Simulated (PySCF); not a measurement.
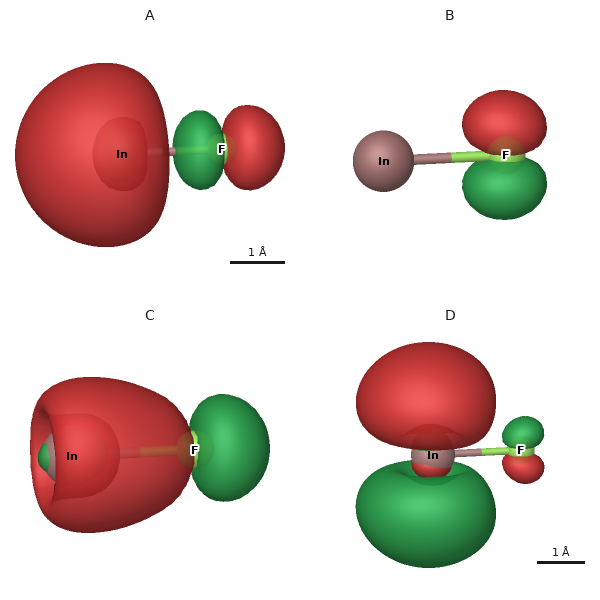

The picture shows: InF (charge +1, doublet). Four frontier β-spin orbitals, each drawn at the value that holds 80 % of its norm (green and red are the two phases), in no order; of a degenerate pair one member is drawn.

Core potentials replace the inner electrons of In.

These are results of PBE0/cc-pVTZ(-PP), non-relativistic Hamiltonian with scalar-relativistic core potentials where named, at a bond length of 1.942 Å in PySCF, not measurements.

Question: Name the orbitals and rank them from lowest to highest energy.

Answer: Orbital C: σ, occupied in this spin, −17.95 eV; shared between the atoms (In 40 %, F 60 %).
Orbital B: π, occupied in this spin, −17.14 eV; mainly on F (95 %).
Orbital A: σ, empty in this spin, −12.33 eV; mainly on In (75 %).
Orbital D: π, empty in this spin, −7.46 eV; almost wholly on In.
